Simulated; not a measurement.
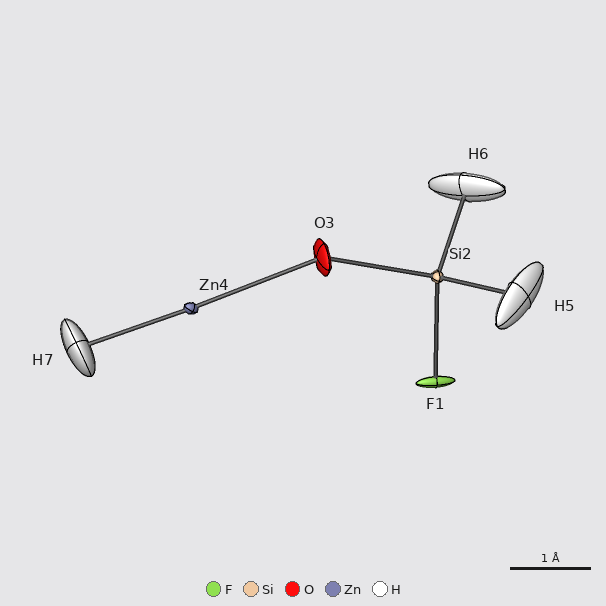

Displacement ellipsoids at the 50 % level, from the internal vibrations of the free molecule (harmonic, no overall translation or rotation; no half-axis is drawn under 0.075 Å). Vibrations computed with RKS PBE0-D4/def2-TZVP. Temperature: 100 K.

> Which atom has the largest mean-square displacement?

H5, H6, with U_eq = 0.0531 Å².

> Does H5 move more along its bond or across it?

Across it: the root-mean-square amplitude is 0.103 Å along the bond and up to 0.360 Å across, since bending and torsion are softer than stretching.

Give the displacement parameters, one line for each set of equivalent atoms.

```
  atom  U_eq (Å²)   rms amplitudes (Å)
    F1     0.0097  0.027, 0.042, 0.163
   Si2     0.0021  0.024, 0.039, 0.065
    O3     0.0187  0.031, 0.129, 0.196
   Zn4     0.0016  0.010, 0.023, 0.064
H5, H6     0.0531  0.091, 0.147, 0.360
    H7     0.0470  0.096, 0.256, 0.258
```

Time and hardware: a run of the PBE0-D4/def2-TZVP vibrational analysis behind this (7 atoms in its input) took 86 s of wall time on 2 threads of AMD EPYC 9B14. The host was shared, and the program was a development build.
